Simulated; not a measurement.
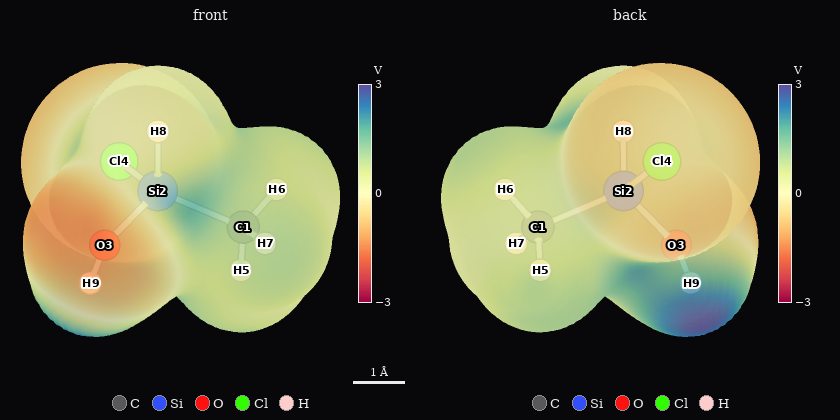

CH5ClOSi (SMILES C[SiH](O)Cl). The electrostatic potential painted on the density surface at 0.002 e/bohr³, seen from the front and from behind; the colour scale runs from red (negative) to blue (positive).

All numbers below come from an electronic-structure code, RHF/cc-pVDZ.

The calculation's input:

```
crystal:
  periodic: [false, false, false]
  atoms:
    - { symbol: C, position_ang: [-0.6502, 0.8728, -0.3866] }
    - { symbol: Si, position_ang: [-0.0064, -0.6402, 0.2975] }
    - { symbol: O, position_ang: [0.36474, -1.74093, -0.84225] }
    - { symbol: Cl, position_ang: [-1.50236, -1.59948, 1.34684] }
    - { symbol: H, position_ang: [-1.5792, 0.7119, -1.0322] }
    - { symbol: H, position_ang: [-1.0008, 1.6222, 0.3956] }
    - { symbol: H, position_ang: [0.0593, 1.4405, -1.0209] }
    - { symbol: H, position_ang: [1.14039, -0.44494, 1.14497] }
    - { symbol: H, position_ang: [-0.32861, -2.35162, -1.14796] }
basis:
  gaussian: { orbitals: cc-pVDZ }
hamiltonian:
  xc: hf
relax:
  f_tol: 0.015
  max_steps: 40
output:
  orbitals: {}
```

Launched as:

```sh
dft run input.yaml --threads 1 --pin off --max-ram 2048MiB --backend cpu --events-out ev --progress --plain --runs-dir out
```

The fields are those of the relaxed geometry.

Where is the surface potential most negative and most positive?

Answer. The most negative region (about −1.5 V) lies over O3, the most positive (about +2.9 V) over H9. O3 is a likely acceptor of a hydrogen bond.

The run behind this (9 atoms in its input) needed 36 s on one thread of Arm Neoverse V1, with a peak memory of 0.17 GiB. The host was shared, and the program was a development build.
